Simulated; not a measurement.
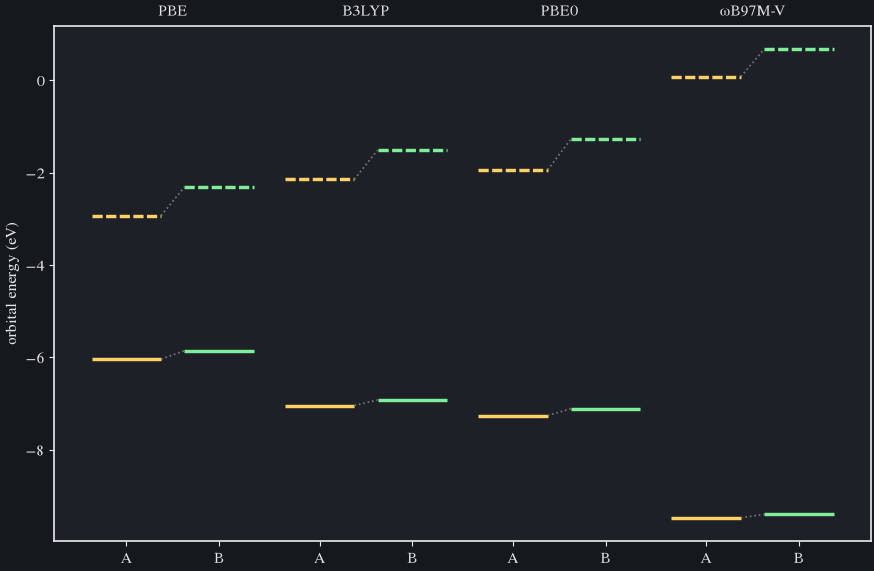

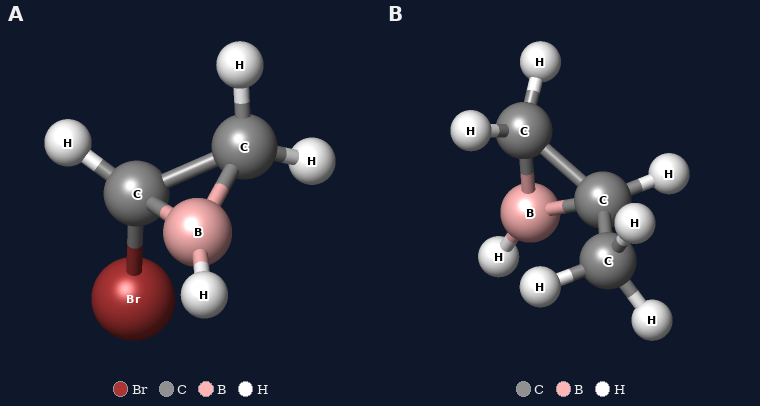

One change: A, C₂H₄BBr (SMILES Br[C@H]1BC1), becomes B, C₃H₇B (SMILES C[C@H]1BC1). Br on C is replaced by CH₃. HOMO (solid) and LUMO (dashed) computed in def2-TZVPP at PBE0-D4/def2-TZVP geometries, both minima by their frequencies, gas phase. Empty levels above zero depend strongly on the basis.

What does the change do to HOMO and LUMO?

Answer. PBE: the HOMO rises by 0.18 eV, the LUMO rises by 0.62 eV, and the separation goes from 3.11 to 3.54 eV. B3LYP: the HOMO rises by 0.12 eV, the LUMO rises by 0.63 eV, and the separation goes from 4.90 to 5.41 eV. PBE0: the HOMO rises by 0.15 eV, the LUMO rises by 0.66 eV, and the separation goes from 5.32 to 5.83 eV. ωB97M-V: the HOMO rises by 0.07 eV, the LUMO rises by 0.59 eV, and the separation goes from 9.55 to 10.07 eV.

Do the functionals agree on the effect?

Answer. They agree on the direction for both levels; the HOMO shift lies between 0.07 and 0.18 eV and the LUMO shift between 0.59 and 0.66 eV, while the separations themselves differ by up to 6.5 eV between functionals.
